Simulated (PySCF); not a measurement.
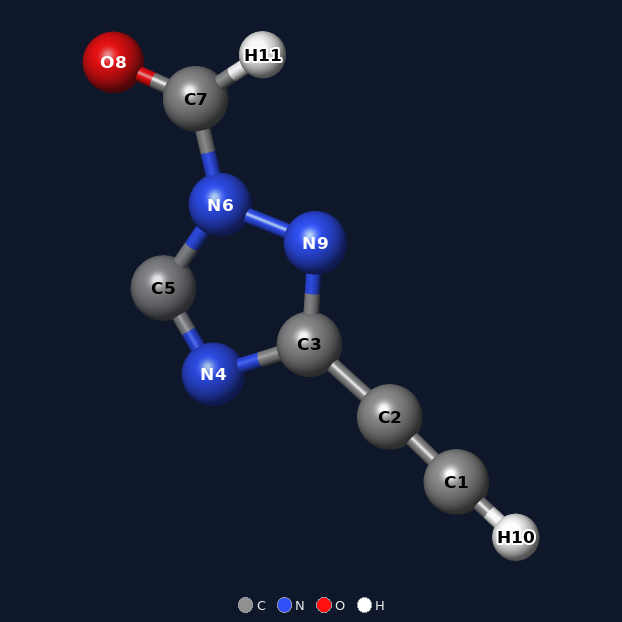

Charge 0, doublet. The computed structure is the end point of a GFN2-xTB optimisation. No frequency run is at hand to confirm it as a minimum. Method: UKS B3LYP, pcH-1 on C H N O, non-relativistic (PySCF 2.14.0).

Give the isotropic hyperfine couplings (Fermi-contact term alone) of C1, C2, C3, N4, C5, N6, C7, O8, N9, H10, H11.

```
atom  isotope  a_iso (MHz)
  C1      13C          2.8
  C2      13C         −3.7
  C3      13C        118.7
  N4      14N         99.9
  C5      13C        759.8
  N6      14N         35.3
  C7      13C         −2.2
  O8      17O         −1.0
  N9      14N         −5.2
 H10       1H         −2.2
 H11       1H          3.3
```

Time and hardware: the PySCF run behind this (11 atoms in its input) took 46 s on one thread of Arm Neoverse V2, with a peak memory of 0.95 GiB. The host was shared, so the time is rough.
